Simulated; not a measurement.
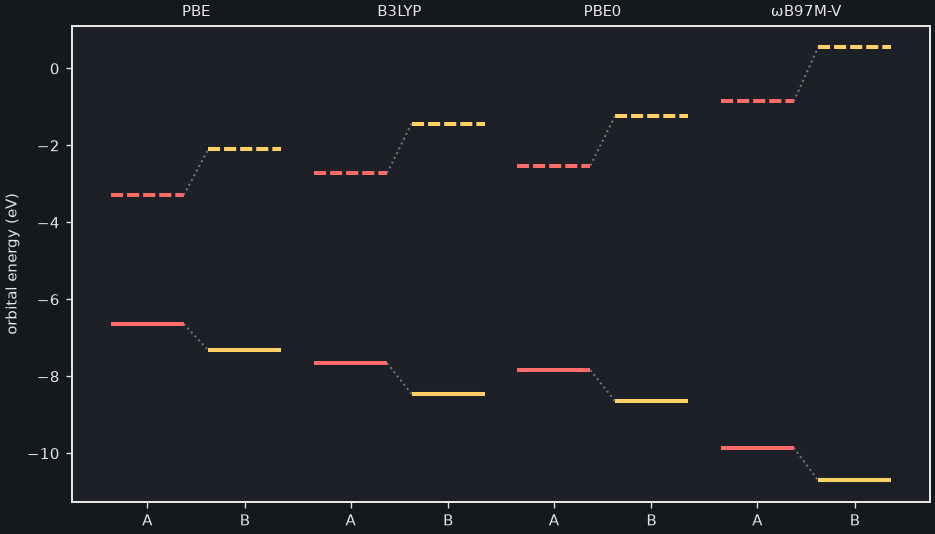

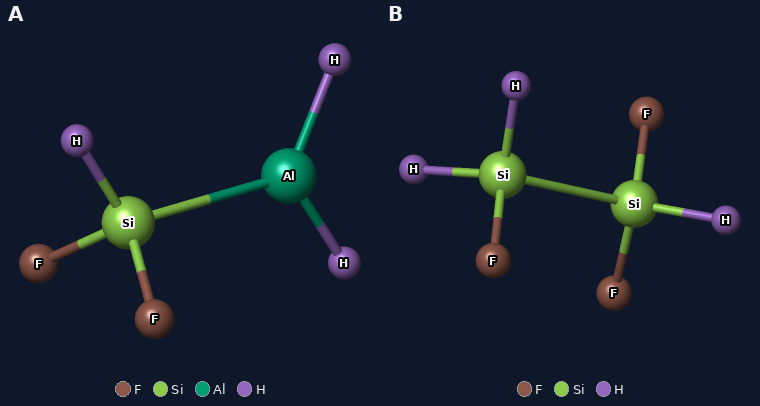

One change: A, AlSiH₃F₂ (SMILES F[SiH](F)[AlH2]), becomes B, Si₂H₃F₃ (SMILES F[SiH2][SiH](F)F). AlH₂ on Si is replaced by SiH₂F (bound through Si). HOMO (solid) and LUMO (dashed) computed in def2-TZVPP at PBE0-D4/def2-TZVP geometries, both minima by their frequencies, gas phase. Empty levels above zero depend strongly on the basis.

### What does the change do to HOMO and LUMO?

PBE: the HOMO falls by 0.68 eV, the LUMO rises by 1.18 eV, and the separation goes from 3.35 to 5.22 eV. B3LYP: the HOMO falls by 0.80 eV, the LUMO rises by 1.29 eV, and the separation goes from 4.94 to 7.02 eV. PBE0: the HOMO falls by 0.80 eV, the LUMO rises by 1.28 eV, and the separation goes from 5.31 to 7.40 eV. ωB97M-V: the HOMO falls by 0.85 eV, the LUMO rises by 1.41 eV, and the separation goes from 9.00 to 11.26 eV.

### Do the functionals agree on the effect?

They agree on the direction for both levels; the HOMO shift lies between −0.85 and −0.68 eV and the LUMO shift between 1.18 and 1.41 eV, while the separations themselves differ by up to 6.0 eV between functionals.

Caveats: one conformer of each flexible molecule.
